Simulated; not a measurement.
# HfO$_{2}$: what the fields show

The calculation's input:

```
crystal:
  lattice:
    - [5.0699038911, 0.022074132, 0.022074132]
    - [0.022074132, 5.0699038911, 0.022074132]
    - [0.022074132, 0.022074132, 5.0699038911]
  atoms:
    - { symbol: Hf, position: [-0.0042228, -0.0042228, -0.0042228] }
    - { symbol: Hf, position: [0.995783, 0.495779, 0.495784] }
    - { symbol: Hf, position: [0.495784, 0.995783, 0.495779] }
    - { symbol: Hf, position: [0.495779, 0.495784, 0.995783] }
    - { symbol: O, position: [0.27275, 0.27275, 0.27275] }
    - { symbol: O, position: [0.225431, 0.225432, 0.766138] }
    - { symbol: O, position: [0.225432, 0.766138, 0.225431] }
    - { symbol: O, position: [0.27274, 0.718828, 0.718827] }
    - { symbol: O, position: [0.766138, 0.225431, 0.225432] }
    - { symbol: O, position: [0.718827, 0.27274, 0.718828] }
    - { symbol: O, position: [0.718828, 0.718827, 0.27274] }
    - { symbol: O, position: [0.766134, 0.766134, 0.766134] }
scf:
  occupations: { method: fixed }
output:
  forces: true
  stress: true
  eigenvalues: true
  polarization: {}
  write_density: true
  write_potential: true
  elf: true
  volumetric_format: npy
hamiltonian:
  xc: pbesol
basis:
  ecutwfc: 560
kpoints:
  mp_grid: { grid: [4, 4, 4] }
relax:
  f_tol: 0.004
  max_steps: 80
```

Command:

```sh
dft run input.yaml --threads 4 --pin off --max-ram 8192MiB --backend cpu --events-out ev --progress --plain --runs-dir out
```

Below, planes, directions and counts refer to the conventional cell (a = 7.14 Å, b = 7.14 Å, c = 8.86 Å, α = 90.00°, β = 90.00°, γ = 120.00°).

The fields are those of the relaxed geometry.

Space group R3m; a generated structure, not necessarily the stable one.

Theory: DFT PBEsol, scalar-relativistic, plane waves, PAW.

Core electrons are frozen (PAW), and the valence fields are smoothed inside the atomic spheres.

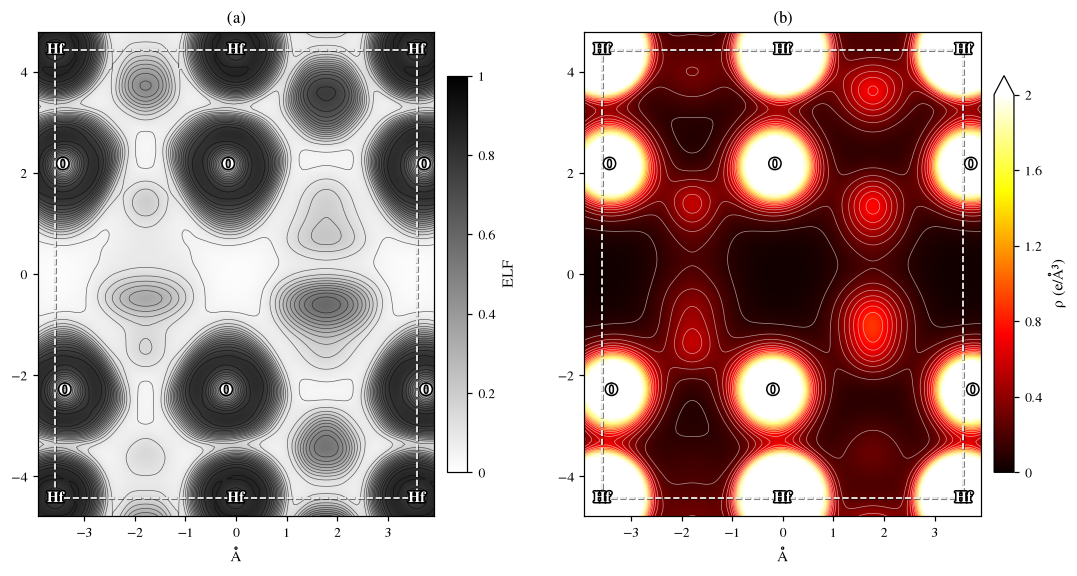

Figure 1. (a) ELF; (b) valence pseudo-density on the (010) plane of the conventional cell.

Question: Interpret the plot.

Answer: The section cuts through Hf and O sites. Atoms just off the plane (O, 0.8 Å away) can leave unmarked features too. Hf–O (2.14 Å): ρ is about 0.68 e/Å³ halfway; the ELF peaks at about 0.85 in the valence shell of O, 0.6 Å from its nucleus, and drops to about 0.20 between the two atoms; no localised pair shows between them. Hf–O (2.28 Å): ρ is about 0.46 e/Å³ halfway; the ELF peaks at about 0.85 in the valence shell of O, 0.6 Å from its nucleus, and drops to about 0.15 between the two atoms (no localised pair shows between them). Between the atoms the lowest density in this plane is 0.02 e/Å³. The features right at Hf lie inside the PAW spheres, where the map follows smoothed inner orbitals and isn't to be read closely.

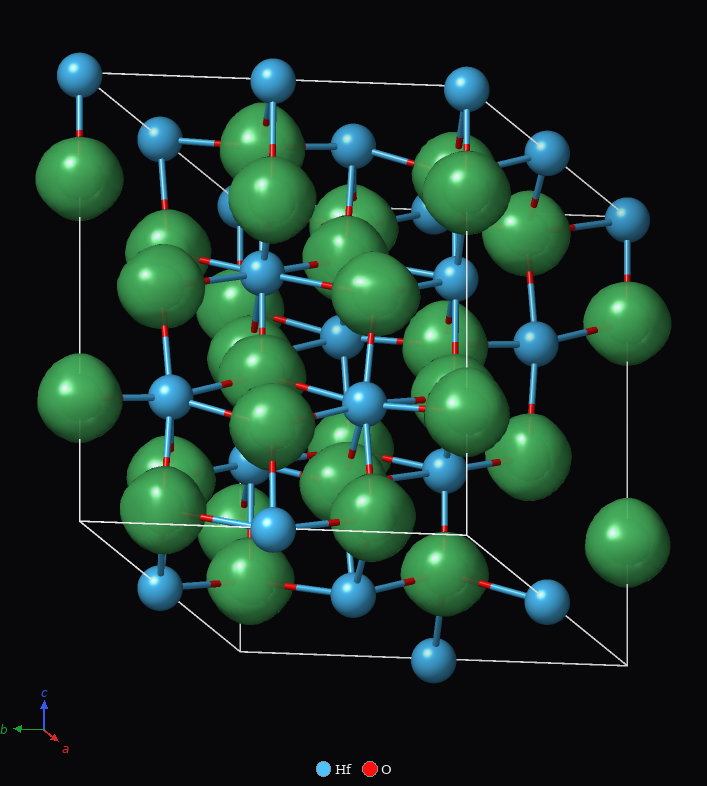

Figure 2. Isosurface of the ELF at 0.75 (green), seen at an oblique angle. Only the valence region is drawn (cores and ρ < 0.01 e/Å³ removed). Sticks mark near contacts.

Question: Describe the localisation domains.

Answer: The ELF exceeds this value in 24 regions wrapped around O (the valence shell of each), counted in one cell of 36 atoms. Regions shared between cells count once. Profiles from the grid: Hf–O (2.02 Å): the ELF peaks at about 0.85 in the valence shell of O, 0.6 Å from its nucleus, and drops to about 0.20 between the two atoms (no localised pair shows between them). Hf–O (2.12 Å): the ELF peaks at about 0.85 in the valence shell of O, 0.6 Å from its nucleus, and drops to about 0.20 between the two atoms (no localised pair shows between them).

Question: Metal or insulator at this level of theory?

Answer: It is gapped, with a Kohn–Sham gap of 4.3 eV on the k-point mesh (the band edges may lie off the mesh, which would make the gap smaller).

The PBEsol relaxation behind this (12 atoms in its input) needed 35 s of wall time on 4 threads of Intel Xeon Platinum 8488C (Sapphire Rapids), with a peak memory of 1 GiB. The host was shared, and the program was a development build.
